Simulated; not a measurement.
# Layer-resolved density of states of Sc/Mo(110)

The density of states of Sc/Mo(110), projected onto the atoms of each layer (PBE, 6 × 6 k-points in the plane). Symbols along the top name the layers, the dashed line is the Fermi level. The brightest or darkest 1 % of values share one colour.

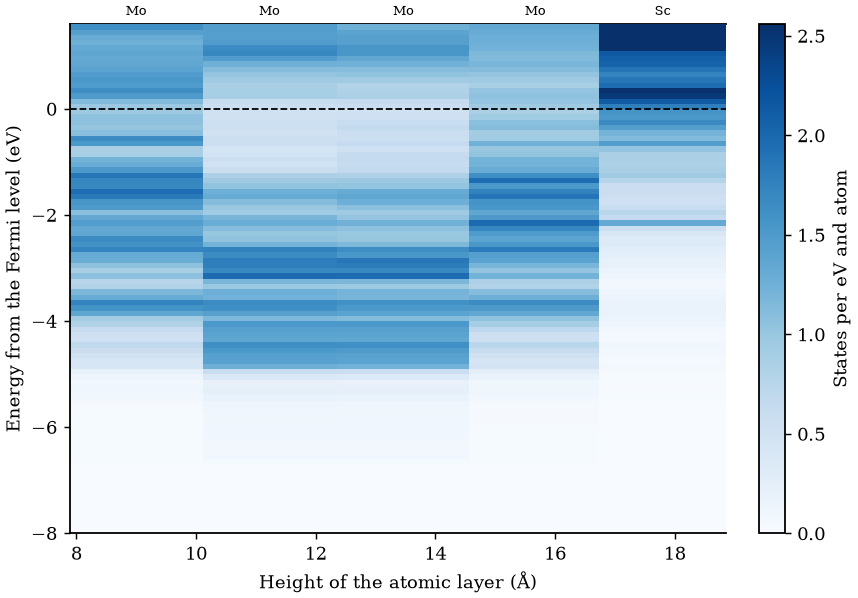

Within 1 eV of the Fermi level the Sc layer at 17.8 Å (one atom a cell, where full layers have four) has the most states, 1.66 per eV and atom, and the Mo layers at 11.2 and 13.5 Å the fewest, 0.75. There is one Sc atom to 28.1 Å² of surface. Sc sits on the upper face alone. The lower face is bare. Only some of the empty bands were computed, so the map stops below the last of them and may lack states near its top.

Cost of the run (relaxation of atoms and DOS, PBE, ScMo16, 17 atoms, k-mesh 6×6×1, cutoff 420 eV): 7.3 min of wall time on 4 threads of Arm Neoverse V1, shared host.
